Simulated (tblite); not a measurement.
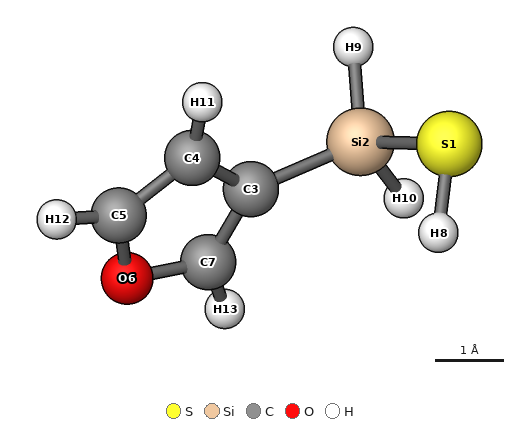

Fig. 1: The input geometry (ball-and-stick view, seen at a tilt; atoms are numbered from 1 in the order of the input). Bond lengths as drawn: C–C 1.37 to 1.43 Å, C–H 1.07 to 1.10 Å, C–O 1.35 to 1.36 Å, C–Si 1.83 Å, H–S 1.35 Å, H–Si 1.48 to 1.50 Å and S–Si 2.15 Å.

# Geometry relaxation of C₄H₆OSSi (part 1 of 2)

The run: geometry relaxation of C₄H₆OSSi, SMILES S[SiH2]c1ccoc1. Method and program: GFN2-xTB geometry optimisation, gas phase (tblite 0.8.0).

It belongs to a series of runs on one base structure; here: O replaced by S.

## Input file
```
{"job": {"kind": "relax", "xc": "GFN2-xTB", "basis": "xTB"}, "charge": 0, "multiplicity": 1}
S      2.775300     1.034600     0.533400
Si     1.624700    -0.735000     0.144000
C     -0.105200    -0.256000    -0.194100
C     -0.573400     0.629200    -1.217500
C     -1.942600     0.665800    -1.060700
O     -2.346800    -0.123700    -0.040400
C     -1.220300    -0.680200     0.487600
H      1.966200     1.523100     1.493700
H      2.244700    -1.456600    -0.993500
H      1.703300    -1.598300     1.367200
H      0.000000     1.158500    -1.952600
H     -2.735800     1.183500    -1.590400
H     -1.394500    -1.344300     1.341100
```

The first line tells a small driver script what to run in tblite; the rest is the geometry in Å.

Command:
```bash
OMP_NUM_THREADS=1 python <driver script> task.json out
```

## Output
```
step      E/eV     max force
  0    -562.38556    1.575
  1    -562.46019    0.583
  2    -562.47824    0.425
  3    -562.48582    0.232
  4    -562.49154    0.159
  5    -562.49381    0.143
  6    -562.49611    0.128
  7    -562.49805    0.160
  8    -562.50004    0.127
  9    -562.50122    0.083
 10    -562.50180    0.080
 11    -562.50222    0.079
 12    -562.50278    0.080
 13    -562.50335    0.076
 14    -562.50372    0.046
 15    -562.50395    0.044
 16    -562.50415    0.048
 17    -562.50437    0.041
 18    -562.50453    0.036
 19    -562.50462    0.024
 20    -562.50469    0.031
 21    -562.50479    0.040
 22    -562.50491    0.038
 23    -562.50500    0.022
 24    -562.50503    0.014
 25    -562.50505    0.013
 26    -562.50506    0.018
 27    -562.50510    0.023
 28    -562.50515    0.021
 29    -562.50519    0.014
 30    -562.50521    0.011
 31    -562.50522    0.010
 32    -562.50524    0.012
 33    -562.50526    0.013
 34    -562.50528    0.014
 35    -562.50531    0.013
 36    -562.50533    0.015
 37    -562.50536    0.013
 38    -562.50539    0.016
 39    -562.50543    0.017
 40    -562.50545    0.014
 41    -562.50547    0.009
```

## Trajectory as extended XYZ (Å, eV, eV/Å), 36 of the 42 frames kept, from step=0 to step=41
```
13
Properties=species:S:1:pos:R:3:forces:R:3 step=0 energy=-562.38556
S     2.7753    1.0346    0.5334   -0.1190   0.2350   0.2660
Si    1.6247   -0.7350    0.1440    1.0410  -1.1120   0.4020
C    -0.1052   -0.2560   -0.1941   -1.0460   0.1390  -0.0120
C    -0.5734    0.6292   -1.2175   -1.3490  -0.2440   0.5070
C    -1.9426    0.6658   -1.0607    0.3410  -0.0310  -0.1140
O    -2.3468   -0.1237   -0.0404    1.0020  -0.0030  -0.0670
C    -1.2203   -0.6802    0.4876   -0.7260   0.2030  -0.1400
H     1.9662    1.5231    1.4937    0.2570  -0.1630  -0.3350
H     2.2447   -1.4566   -0.9935   -0.1080   0.3860   0.3130
H     1.7033   -1.5983    1.3672   -0.0560   0.3790  -0.4580
H     0.0000    1.1585   -1.9526    0.0070  -0.0820   0.1270
H    -2.7358    1.1835   -1.5904    0.4010  -0.1480   0.1370
H    -1.3945   -1.3443    1.3411    0.3550   0.4420  -0.6270
13
Properties=species:S:1:pos:R:3:forces:R:3 step=1 energy=-562.46019
S     2.7736    1.0379    0.5372   -0.0170   0.0750   0.0950
Si    1.6395   -0.7509    0.1498    0.1100  -0.4340   0.1610
C    -0.1201   -0.2540   -0.1942    0.1860  -0.2290   0.2410
C    -0.5927    0.6257   -1.2102    0.1600   0.1760  -0.2400
C    -1.9377    0.6653   -1.0623   -0.5780   0.0230  -0.0190
O    -2.3325   -0.1237   -0.0414   -0.0810   0.1090  -0.0640
C    -1.2307   -0.6773    0.4856   -0.1780   0.0890  -0.0750
H     1.9699    1.5207    1.4889    0.1190  -0.0970  -0.1820
H     2.2432   -1.4511   -0.9890    0.0140   0.2500   0.1350
H     1.7025   -1.5929    1.3606   -0.0190   0.1800  -0.1930
H     0.0001    1.1573   -1.9507   -0.2620  -0.2970   0.4280
H    -2.7301    1.1813   -1.5884    0.3020  -0.1080   0.0990
H    -1.3894   -1.3380    1.3321    0.2420   0.2610  -0.3850
13
Properties=species:S:1:pos:R:3:forces:R:3 step=2 energy=-562.47824
S     2.7729    1.0399    0.5396    0.0430  -0.0640  -0.0370
Si    1.6448   -0.7616    0.1537   -0.1030  -0.0470   0.0470
C    -0.1206   -0.2572   -0.1904    0.2000  -0.0410  -0.0100
C    -0.5946    0.6278   -1.2124   -0.1450  -0.1590   0.2080
C    -1.9459    0.6656   -1.0630    0.1870  -0.1130   0.0670
O    -2.3305   -0.1220   -0.0426   -0.4160   0.0890  -0.0060
C    -1.2360   -0.6752    0.4839    0.0980   0.1470  -0.1860
H     1.9727    1.5186    1.4848    0.0170  -0.0410  -0.0650
H     2.2431   -1.4458   -0.9858    0.0860   0.1610   0.0160
H     1.7020   -1.5888    1.3560    0.0050   0.0200   0.0250
H    -0.0041    1.1523   -1.9434   -0.0850  -0.1210   0.1840
H    -2.7239    1.1791   -1.5864   -0.0320   0.0790  -0.0880
H    -1.3843   -1.3323    1.3238    0.1460   0.0900  -0.1550
13
Properties=species:S:1:pos:R:3:forces:R:3 step=4 energy=-562.49154
S     2.7748    1.0369    0.5384    0.0440  -0.1180  -0.0730
Si    1.6444   -0.7682    0.1577   -0.0460   0.1260  -0.0090
C    -0.1161   -0.2600   -0.1894   -0.0600  -0.0090  -0.0120
C    -0.5988    0.6212   -1.2043   -0.0140  -0.0260   0.0110
C    -1.9473    0.6625   -1.0618   -0.0330   0.0050  -0.0010
O    -2.3434   -0.1185   -0.0424    0.0380  -0.0200   0.0320
C    -1.2372   -0.6678    0.4755   -0.1010  -0.0150   0.0410
H     1.9747    1.5157    1.4798   -0.0130  -0.0120  -0.0210
H     2.2476   -1.4351   -0.9838    0.1070   0.0990  -0.0440
H     1.7020   -1.5865    1.3562    0.0070  -0.0720   0.1420
H    -0.0102    1.1441   -1.9312   -0.0010  -0.0230   0.0410
H    -2.7204    1.1812   -1.5891   -0.0030   0.0730  -0.0890
H    -1.3744   -1.3251    1.3121    0.0750  -0.0080  -0.0180
13
Properties=species:S:1:pos:R:3:forces:R:3 step=5 energy=-562.49381
S     2.7761    1.0339    0.5367    0.0320  -0.0780  -0.0400
Si    1.6433   -0.7674    0.1585   -0.0150   0.0560   0.0120
C    -0.1160   -0.2609   -0.1894   -0.1410  -0.0160   0.0180
C    -0.6000    0.6191   -1.2021   -0.0160   0.0100  -0.0330
C    -1.9483    0.6618   -1.0615   -0.0780   0.0380  -0.0260
O    -2.3460   -0.1180   -0.0418    0.0660  -0.0150   0.0120
C    -1.2394   -0.6662    0.4743   -0.0410  -0.0280   0.0440
H     1.9749    1.5148    1.4782    0.0100  -0.0190  -0.0420
H     2.2508   -1.4305   -0.9842    0.0910   0.1000  -0.0270
H     1.7022   -1.5874    1.3590    0.0020  -0.0450   0.0970
H    -0.0118    1.1416   -1.9273    0.0270   0.0080  -0.0050
H    -2.7197    1.1832   -1.5915    0.0240   0.0470  -0.0610
H    -1.3705   -1.3235    1.3088    0.0390  -0.0580   0.0510
13
Properties=species:S:1:pos:R:3:forces:R:3 step=6 energy=-562.49611
S     2.7781    1.0294    0.5343    0.0210  -0.0210   0.0030
Si    1.6418   -0.7659    0.1598   -0.0140  -0.0450   0.0320
C    -0.1187   -0.2622   -0.1889   -0.0610  -0.0040   0.0030
C    -0.6018    0.6170   -1.2004   -0.0530   0.0450  -0.0680
C    -1.9508    0.6618   -1.0617   -0.0420   0.0400  -0.0250
O    -2.3482   -0.1175   -0.0410    0.0330   0.0010  -0.0110
C    -1.2418   -0.6650    0.4734   -0.0510  -0.0710   0.0930
H     1.9755    1.5133    1.4755    0.0370  -0.0260  -0.0660
H     2.2560   -1.4236   -0.9850    0.0630   0.1040   0.0040
H     1.7023   -1.5889    1.3636   -0.0060   0.0010   0.0230
H    -0.0128    1.1392   -1.9234    0.0490   0.0310  -0.0430
H    -2.7183    1.1861   -1.5952    0.0240   0.0270  -0.0370
H    -1.3657   -1.3231    1.3067    0.0000  -0.0830   0.0910
13
Properties=species:S:1:pos:R:3:forces:R:3 step=7 energy=-562.49805
S     2.7802    1.0251    0.5323    0.0170   0.0160   0.0260
Si    1.6399   -0.7653    0.1614   -0.0110  -0.1130   0.0370
C    -0.1215   -0.2633   -0.1886   -0.0540  -0.0070   0.0140
C    -0.6043    0.6160   -1.2001   -0.0190   0.0440  -0.0630
C    -1.9532    0.6625   -1.0623   -0.0200   0.0210  -0.0050
O    -2.3497   -0.1172   -0.0405   -0.0240   0.0100  -0.0170
C    -1.2449   -0.6655    0.4748    0.0180  -0.0310   0.0260
H     1.9767    1.5116    1.4720    0.0490  -0.0220  -0.0710
H     2.2616   -1.4158   -0.9856    0.0370   0.1030   0.0330
H     1.7024   -1.5903    1.3679   -0.0130   0.0350  -0.0350
H    -0.0127    1.1379   -1.9211    0.0440   0.0340  -0.0530
H    -2.7170    1.1892   -1.5992    0.0160   0.0090  -0.0130
H    -1.3618   -1.3245    1.3068   -0.0390  -0.0990   0.1200
13
Properties=species:S:1:pos:R:3:forces:R:3 step=8 energy=-562.50004
S     2.7830    1.0205    0.5303    0.0160   0.0240   0.0280
Si    1.6375   -0.7664    0.1636   -0.0230  -0.1230   0.0240
C    -0.1259   -0.2645   -0.1881    0.0380   0.0050  -0.0080
C    -0.6071    0.6156   -1.2009   -0.0020   0.0210  -0.0240
C    -1.9561    0.6635   -1.0628    0.0240   0.0030   0.0070
O    -2.3520   -0.1167   -0.0401   -0.0620   0.0110  -0.0130
C    -1.2478   -0.6664    0.4764    0.0060  -0.0380   0.0290
H     1.9788    1.5094    1.4669    0.0440  -0.0070  -0.0560
H     2.2685   -1.4052   -0.9858    0.0140   0.0880   0.0490
H     1.7021   -1.5913    1.3723   -0.0190   0.0510  -0.0700
H    -0.0117    1.1371   -1.9196    0.0260   0.0290  -0.0500
H    -2.7155    1.1930   -1.6039    0.0040  -0.0130   0.0170
H    -1.3583   -1.3281    1.3094   -0.0670  -0.0510   0.0680
13
Properties=species:S:1:pos:R:3:forces:R:3 step=9 energy=-562.50122
S     2.7851    1.0179    0.5295    0.0160  -0.0020   0.0090
Si    1.6355   -0.7688    0.1653   -0.0180  -0.0640   0.0050
C    -0.1280   -0.2651   -0.1881    0.0220  -0.0110   0.0110
C    -0.6087    0.6158   -1.2019    0.0320   0.0010   0.0040
C    -1.9575    0.6643   -1.0631    0.0370  -0.0170   0.0240
O    -2.3539   -0.1164   -0.0400   -0.0430   0.0020  -0.0030
C    -1.2498   -0.6679    0.4783    0.0250   0.0050  -0.0310
H     1.9807    1.5080    1.4629    0.0270   0.0120  -0.0280
H     2.2731   -1.3972   -0.9851    0.0100   0.0640   0.0380
H     1.7017   -1.5912    1.3740   -0.0210   0.0340  -0.0560
H    -0.0105    1.1372   -1.9198   -0.0020   0.0100  -0.0270
H    -2.7145    1.1950   -1.6065   -0.0050  -0.0220   0.0320
H    -1.3576   -1.3312    1.3123   -0.0790  -0.0120   0.0230
13
Properties=species:S:1:pos:R:3:forces:R:3 step=11 energy=-562.50222
S     2.7871    1.0156    0.5291    0.0110  -0.0400  -0.0140
Si    1.6336   -0.7722    0.1663   -0.0020   0.0490  -0.0120
C    -0.1286   -0.2659   -0.1877   -0.0020  -0.0150   0.0110
C    -0.6081    0.6159   -1.2023    0.0240  -0.0140   0.0230
C    -1.9569    0.6643   -1.0624    0.0190  -0.0080   0.0090
O    -2.3557   -0.1163   -0.0401    0.0280  -0.0070   0.0000
C    -1.2508   -0.6693    0.4789   -0.0100   0.0000  -0.0130
H     1.9832    1.5080    1.4592    0.0080   0.0270  -0.0030
H     2.2767   -1.3893   -0.9833    0.0250   0.0230  -0.0080
H     1.7002   -1.5900    1.3729   -0.0190  -0.0140   0.0050
H    -0.0099    1.1379   -1.9214   -0.0210  -0.0110   0.0040
H    -2.7140    1.1950   -1.6062    0.0000  -0.0230   0.0340
H    -1.3613   -1.3333    1.3147   -0.0620   0.0330  -0.0370
13
Properties=species:S:1:pos:R:3:forces:R:3 step=12 energy=-562.50278
S     2.7886    1.0132    0.5286    0.0080  -0.0360  -0.0120
Si    1.6325   -0.7731    0.1666    0.0160   0.0780  -0.0110
C    -0.1287   -0.2669   -0.1871   -0.0180  -0.0120   0.0080
C    -0.6069    0.6156   -1.2017    0.0060  -0.0120   0.0180
C    -1.9558    0.6639   -1.0617    0.0000   0.0030  -0.0040
O    -2.3562   -0.1165   -0.0401    0.0510  -0.0070  -0.0040
C    -1.2515   -0.6701    0.4787   -0.0220  -0.0060   0.0020
H     1.9849    1.5089    1.4569    0.0070   0.0290   0.0000
H     2.2795   -1.3839   -0.9822    0.0310   0.0020  -0.0310
H     1.6987   -1.5894    1.3720   -0.0170  -0.0360   0.0320
H    -0.0102    1.1379   -1.9222   -0.0200  -0.0200   0.0180
H    -2.7137    1.1942   -1.6048    0.0030  -0.0150   0.0260
H    -1.3657   -1.3334    1.3148   -0.0450   0.0330  -0.0420
13
Properties=species:S:1:pos:R:3:forces:R:3 step=13 energy=-562.50335
S     2.7907    1.0096    0.5277    0.0100  -0.0120   0.0000
Si    1.6313   -0.7730    0.1670    0.0340   0.0680  -0.0050
C    -0.1291   -0.2683   -0.1862   -0.0270  -0.0090   0.0070
C    -0.6057    0.6148   -1.2006   -0.0110  -0.0060   0.0060
C    -1.9545    0.6636   -1.0609   -0.0160   0.0090  -0.0120
O    -2.3563   -0.1166   -0.0403    0.0470  -0.0030  -0.0080
C    -1.2527   -0.6710    0.4785   -0.0190  -0.0040   0.0070
H     1.9873    1.5103    1.4539    0.0110   0.0280  -0.0020
H     2.2836   -1.3770   -0.9816    0.0290  -0.0150  -0.0430
H     1.6966   -1.5895    1.3717   -0.0160  -0.0440   0.0380
H    -0.0110    1.1375   -1.9226   -0.0110  -0.0240   0.0270
H    -2.7131    1.1931   -1.6030   -0.0010  -0.0020   0.0110
H    -1.3713   -1.3330    1.3143   -0.0290   0.0150  -0.0250
13
Properties=species:S:1:pos:R:3:forces:R:3 step=14 energy=-562.50372
S     2.7925    1.0068    0.5271    0.0170   0.0180   0.0120
Si    1.6309   -0.7720    0.1672    0.0380   0.0260   0.0010
C    -0.1297   -0.2695   -0.1855   -0.0120  -0.0030   0.0020
C    -0.6052    0.6141   -1.1997   -0.0200  -0.0040   0.0000
C    -1.9538    0.6634   -1.0605   -0.0210   0.0090  -0.0130
O    -2.3561   -0.1166   -0.0406    0.0160   0.0000  -0.0090
C    -1.2539   -0.6717    0.4783   -0.0100  -0.0040   0.0090
H     1.9893    1.5118    1.4514    0.0140   0.0260  -0.0050
H     2.2873   -1.3718   -0.9818    0.0180  -0.0190  -0.0360
H     1.6948   -1.5902    1.3721   -0.0150  -0.0350   0.0210
H    -0.0117    1.1366   -1.9223    0.0020  -0.0210   0.0240
H    -2.7128    1.1924   -1.6016   -0.0080   0.0110  -0.0030
H    -1.3759   -1.3326    1.3135   -0.0190  -0.0050  -0.0040
13
Properties=species:S:1:pos:R:3:forces:R:3 step=15 energy=-562.50395
S     2.7939    1.0057    0.5270    0.0240   0.0330   0.0170
Si    1.6314   -0.7711    0.1674    0.0300  -0.0120   0.0030
C    -0.1302   -0.2702   -0.1851    0.0030  -0.0010   0.0020
C    -0.6053    0.6136   -1.1991   -0.0170  -0.0040  -0.0020
C    -1.9538    0.6634   -1.0605   -0.0170   0.0040  -0.0080
O    -2.3559   -0.1166   -0.0409   -0.0140   0.0010  -0.0050
C    -1.2546   -0.6721    0.4784   -0.0010   0.0000   0.0040
H     1.9906    1.5130    1.4501    0.0140   0.0260  -0.0050
H     2.2895   -1.3695   -0.9826    0.0070  -0.0140  -0.0200
H     1.6935   -1.5913    1.3727   -0.0140  -0.0200  -0.0010
H    -0.0120    1.1358   -1.9217    0.0120  -0.0140   0.0160
H    -2.7129    1.1923   -1.6009   -0.0140   0.0170  -0.0110
H    -1.3786   -1.3325    1.3130   -0.0140  -0.0160   0.0100
13
Properties=species:S:1:pos:R:3:forces:R:3 step=16 energy=-562.50415
S     2.7954    1.0056    0.5273    0.0260   0.0360   0.0170
Si    1.6325   -0.7704    0.1675    0.0140  -0.0360   0.0020
C    -0.1304   -0.2708   -0.1847    0.0140   0.0000   0.0030
C    -0.6057    0.6131   -1.1987   -0.0100  -0.0050  -0.0010
C    -1.9542    0.6635   -1.0607   -0.0090  -0.0020  -0.0020
O    -2.3559   -0.1167   -0.0413   -0.0340   0.0000   0.0000
C    -1.2552   -0.6724    0.4785    0.0040   0.0010   0.0000
H     1.9919    1.5147    1.4490    0.0120   0.0260  -0.0030
H     2.2914   -1.3682   -0.9837   -0.0030  -0.0060  -0.0020
H     1.6922   -1.5926    1.3732   -0.0110  -0.0040  -0.0210
H    -0.0121    1.1347   -1.9208    0.0190  -0.0070   0.0070
H    -2.7132    1.1925   -1.6006   -0.0160   0.0190  -0.0140
H    -1.3811   -1.3327    1.3128   -0.0080  -0.0200   0.0150
13
Properties=species:S:1:pos:R:3:forces:R:3 step=18 energy=-562.50453
S     2.7998    1.0069    0.5287    0.0110   0.0040   0.0070
Si    1.6353   -0.7705    0.1676   -0.0170  -0.0200  -0.0050
C    -0.1305   -0.2720   -0.1837    0.0060  -0.0010   0.0060
C    -0.6066    0.6119   -1.1979    0.0060  -0.0050   0.0030
C    -1.9553    0.6636   -1.0611    0.0030  -0.0090   0.0050
O    -2.3570   -0.1169   -0.0418   -0.0240  -0.0040   0.0070
C    -1.2564   -0.6732    0.4788   -0.0010  -0.0010  -0.0010
H     1.9951    1.5198    1.4468    0.0060   0.0250   0.0010
H     2.2949   -1.3660   -0.9860   -0.0140   0.0030   0.0190
H     1.6890   -1.5955    1.3727   -0.0010   0.0080  -0.0350
H    -0.0111    1.1324   -1.9189    0.0170   0.0000  -0.0020
H    -2.7147    1.1938   -1.6004    0.0000   0.0090  -0.0080
H    -1.3869   -1.3339    1.3128    0.0080  -0.0100   0.0020
13
Properties=species:S:1:pos:R:3:forces:R:3 step=19 energy=-562.50462
S     2.8012    1.0073    0.5293    0.0000  -0.0120   0.0050
Si    1.6357   -0.7709    0.1675   -0.0190   0.0070  -0.0060
C    -0.1305   -0.2724   -0.1833   -0.0070  -0.0010   0.0050
C    -0.6067    0.6115   -1.1977    0.0050  -0.0030   0.0030
C    -1.9556    0.6635   -1.0611    0.0030  -0.0060   0.0020
O    -2.3577   -0.1171   -0.0418   -0.0050  -0.0030   0.0040
C    -1.2569   -0.6735    0.4790   -0.0060  -0.0020   0.0010
H     1.9961    1.5217    1.4463    0.0060   0.0230   0.0000
H     2.2955   -1.3653   -0.9861   -0.0120   0.0000   0.0150
H     1.6881   -1.5961    1.3718    0.0020   0.0020  -0.0240
H    -0.0104    1.1319   -1.9185    0.0100  -0.0020   0.0020
H    -2.7150    1.1943   -1.6005    0.0100   0.0020  -0.0020
H    -1.3883   -1.3344    1.3129    0.0120  -0.0050  -0.0040
13
Properties=species:S:1:pos:R:3:forces:R:3 step=20 energy=-562.50469
S     2.8021    1.0073    0.5297   -0.0080  -0.0200   0.0040
Si    1.6356   -0.7711    0.1674   -0.0160   0.0260  -0.0050
C    -0.1306   -0.2726   -0.1829   -0.0150   0.0000   0.0030
C    -0.6067    0.6112   -1.1975    0.0020   0.0000   0.0020
C    -1.9557    0.6633   -1.0610    0.0020  -0.0020  -0.0010
O    -2.3582   -0.1173   -0.0418    0.0090  -0.0020  -0.0010
C    -1.2572   -0.6737    0.4791   -0.0090  -0.0030   0.0030
H     1.9969    1.5234    1.4458    0.0060   0.0210  -0.0020
H     2.2957   -1.3647   -0.9859   -0.0080  -0.0030   0.0070
H     1.6876   -1.5964    1.3707    0.0040  -0.0060  -0.0120
H    -0.0098    1.1314   -1.9183    0.0040  -0.0050   0.0070
H    -2.7150    1.1947   -1.6005    0.0150  -0.0030   0.0020
H    -1.3890   -1.3349    1.3129    0.0130  -0.0020  -0.0060
```

The GFN2-xTB geometry optimisation behind this (13 atoms in its input) took 0.22 s (wall time) on one thread of Arm Neoverse V2, with a peak memory of 0.18 GiB. The host was shared with other jobs, which can slow a run.
